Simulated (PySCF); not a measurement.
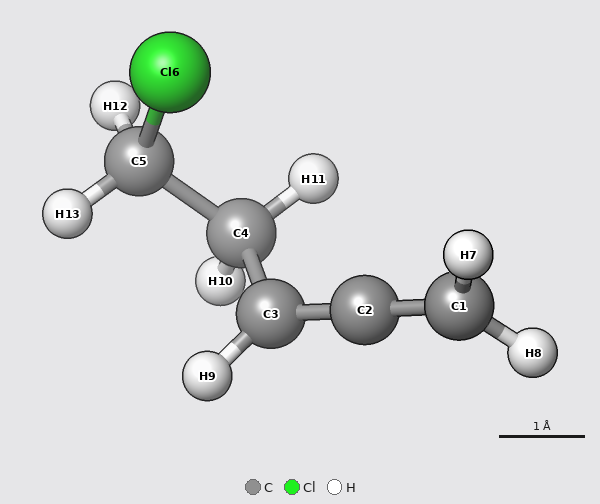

*The structure as given in the input (ball-and-stick view, seen at a tilt; atoms are numbered from 1 in the order of the input).*

## NMR shielding calculation, with input and output: C₅H₇Cl

System: C₅H₇Cl.
Method: GIAO PBE0/pcSseg-1 NMR shielding, non-relativistic, gas phase (PySCF 2.14.0).

The geometry comes from this level: GFN2-xTB. Figures and captions count atoms from 1; the log counts them from 0 in places.

## Input file
```
{"job": {"kind": "nmr", "xc": "PBE0", "basis": "pcSseg-1"}, "charge": 0, "multiplicity": 1}
C      2.622465     0.545018     0.338730
C      1.511550    -0.103147     0.202739
C      0.394391    -0.743515     0.048981
C     -0.761946    -0.229422    -0.764202
C     -1.982359     0.028333     0.109774
Cl    -1.648743     1.329758     1.287458
H      2.767423     1.256802     1.135846
H      3.454210     0.398013    -0.332277
H      0.239744    -1.694119     0.543668
H     -1.041045    -0.975088    -1.515012
H     -0.475001     0.689784    -1.276752
H     -2.835390     0.354220    -0.485160
H     -2.249689    -0.856152     0.688478
```

The first line tells a small driver script what to run in PySCF; the rest is the geometry in Å.

Machine: 1 CPU thread, shared host.

Launch command:
```bash
OMP_NUM_THREADS=1 python <driver script> task.json out
```

## Log
```
coarse grid: 11400 points
cycle   1  E = -654.3771132992  dE =  6.614e-01  |g| = 3.287e-01  |ddm| = 3.371e+00
cycle   2  E = -654.3821045522  dE = -4.991e-03  |g| = 3.201e-01  |ddm| = 7.155e-01
cycle   3  E = -654.4085974386  dE = -2.649e-02  |g| = 5.114e-02  |ddm| = 3.807e-01
cycle   4  E = -654.4090385614  dE = -4.411e-04  |g| = 2.858e-02  |ddm| = 5.870e-02
cycle   5  E = -654.4092323788  dE = -1.938e-04  |g| = 6.892e-03  |ddm| = 2.906e-02
cycle   6  E = -654.4092428372  dE = -1.046e-05  |g| = 2.245e-03  |ddm| = 7.085e-03
cycle   7  E = -654.4092440404  dE = -1.203e-06  |g| = 5.474e-04  |ddm| = 2.155e-03
final grid: 105392 points
cycle   8  E = -654.4460278609  dE = -2.981e-05  |g| = 6.941e-03  |ddm| = 2.701e-02
cycle   9  E = -654.4460262863  dE =  1.575e-06  |g| = 7.220e-03  |ddm| = 1.198e-02
cycle  10  E = -654.4460394933  dE = -1.321e-05  |g| = 1.103e-03  |ddm| = 6.717e-03
cycle  11  E = -654.4460397612  dE = -2.679e-07  |g| = 2.797e-04  |ddm| = 1.296e-03
cycle  12  E = -654.4460397803  dE = -1.909e-08  |g| = 8.998e-05  |ddm| = 2.924e-04
cycle  13  E = -654.4460397822  dE = -1.960e-09  |g| = 2.419e-05  |ddm| = 8.988e-05
cycle  14  E = -654.4460397824  dE = -1.398e-10  |g| = 4.065e-06  |ddm| = 2.454e-05
```

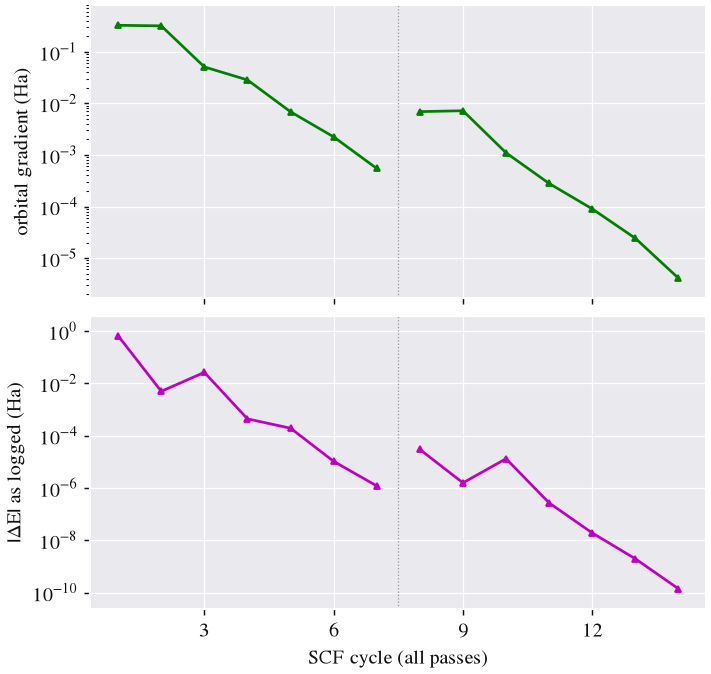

*Convergence of the self-consistent field: orbital gradient and size of the energy change against the SCF cycle. The dotted line marks the change from a coarse to the final integration grid.*

The first 7 cycles use a coarse grid, the final grid takes over at cycle 8, and the field converges after 14 cycles in all.

```
converged SCF energy = -654.4460397824

GIAO shielding tensors (ppm)
atom      isotropic    diamagn.    paramagn.     s11        s22        s33       span
  0 C      108.213     260.765    -152.552     21.611    131.943    171.084    149.473
  1 C      -36.868     262.103    -298.971    -68.294    -51.680      9.370     77.664
  2 C       93.962     259.879    -165.917     11.665    113.174    157.048    145.383
  3 C      148.316     247.257     -98.941    140.149    146.063    158.736     18.587
  4 C      135.103     247.494    -112.390    105.921    137.536    161.853     55.932
  5 Cl     861.980    1147.279    -285.299    693.985    818.956   1072.999    379.014
  6 H       26.685      30.377      -3.692     24.347     25.503     30.205      5.858
  7 H       26.746      28.633      -1.886     24.622     25.234     30.382      5.760
  8 H       26.657      30.742      -4.086     23.904     26.811     29.254      5.350
  9 H       29.203      30.081      -0.878     24.266     27.590     35.753     11.486
 10 H       29.444      30.881      -1.437     25.993     28.361     33.978      7.986
 11 H       27.908      28.703      -0.795     21.852     27.262     34.611     12.759
 12 H       28.311      29.504      -1.193     22.971     27.222     34.742     11.771
```

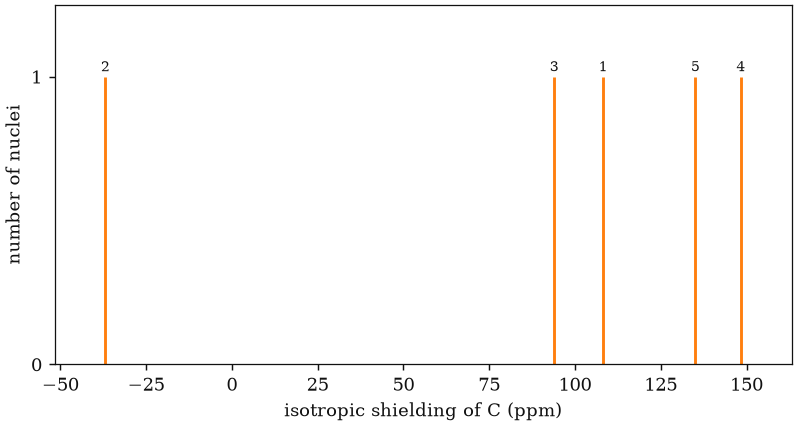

*Isotropic shieldings of the carbon nuclei in this fixed geometry, labelled by atom number; shielding grows to the right, so chemical shift grows to the left.*

The least shielded is C2 (−36.9 ppm), the most shielded C4 (148.3 ppm).

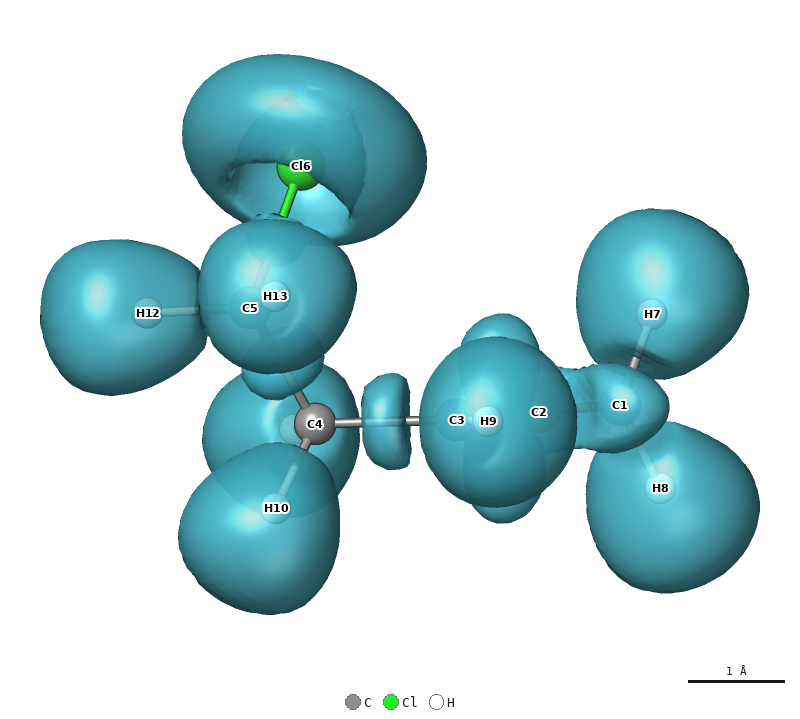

*Isosurface of the ELF at 0.8 (cyan), seen at a tilt. Core shells and regions of very low density are left out.*

Along the contacts the grid gives the following. C–C (1.29 Å): the ELF peaks at about 0.90 between the atoms (a multiple bond by its length, whose ELF region spreads away from the axis). C–Cl (1.79 Å): the ELF peaks at about 0.90 between the atoms, which marks localised, shared-pair bonding.

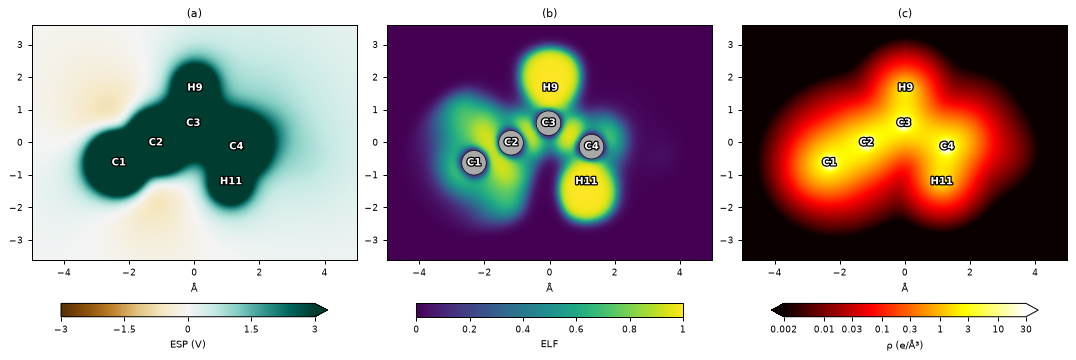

*(a) electrostatic potential; (b) ELF; (c) total electron density on the plane of atoms C2, C3 and C4. Grey discs, where drawn, cover atomic cores.*

The section cuts through C and H sites. C–H (1.08 Å): ρ at the midpoint is about 2 e/Å³; the ELF climbs to about 1 towards the hydrogen, as it does in any bond to H (a covalent bond by its length).

## Key numbers

| quantity | value |
| --- | --- |
| outcome | converged |
| total energy | −654.446040 hartree |
| HOMO | −7.45 eV |
| LUMO | 0.23 eV |
| dipole moment | 2.01 D |
| isotropic shielding, C | −36.9 to 148.3 ppm |
| isotropic shielding, Cl | 862.0 ppm |
| isotropic shielding, H | 26.7 to 29.4 ppm |
| wall time | 15 s |
| peak memory | 0.7 GiB |

Hardware used: one thread of Arm Neoverse V2. The machine was shared with other jobs.
